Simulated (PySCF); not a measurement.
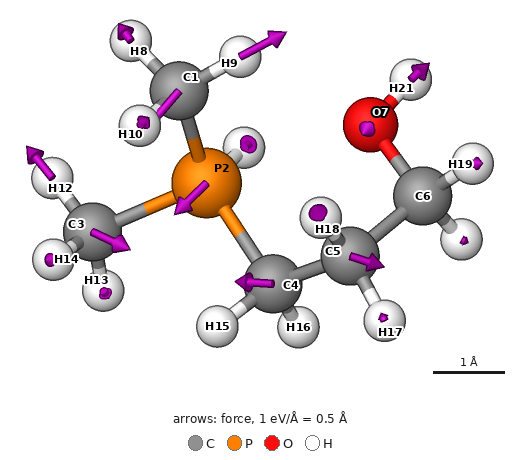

Starting geometry of C5H14OP (charge +1) with the computed forces as purple arrows. The picture is a ball-and-stick view, seen at a tilt.

The start comes from GFN2-xTB. Its atoms were then displaced at random by about 0.01 Å.

Computed with PySCF 2.14.0, density-fitted response routines, PBE0-D3(BJ)/def2-SVP geometry optimisation, gas phase. 

Is this structure relaxed? If not, where do the atoms go?

It isn't relaxed: the largest force vector, on a C atom, is 2.06 eV/Å. The final displacements have little in common with the starting forces (cosine between the two patterns 0.20). The largest move after the best rigid fit is that of an H atom, 0.28 Å. By element the largest moves are H 0.28 Å, O 0.26 Å, P 0.13 Å, C 0.10 Å. Among the contacts that change: O–P 2.466 → 2.821 Å, C–H 1.055 → 1.098 Å, C–C 1.491 → 1.528 Å, H–P 1.372 → 1.404 Å. Bond angles that change, for instance: P–C–H 112.8° → 108.1°, C–P–H 114.7° → 110.3°, C–C–C 109.7° → 113.9°. Over 8 geometry steps the energy falls by 0.260 eV.

Run time: the PBE0-D3(BJ)/def2-SVP geometry optimisation behind this (21 atoms in its input) took 1.9 min of wall time on one thread of Arm Neoverse V2, with a peak memory of 0.78 GiB. The host was shared with other jobs, which can slow a run.
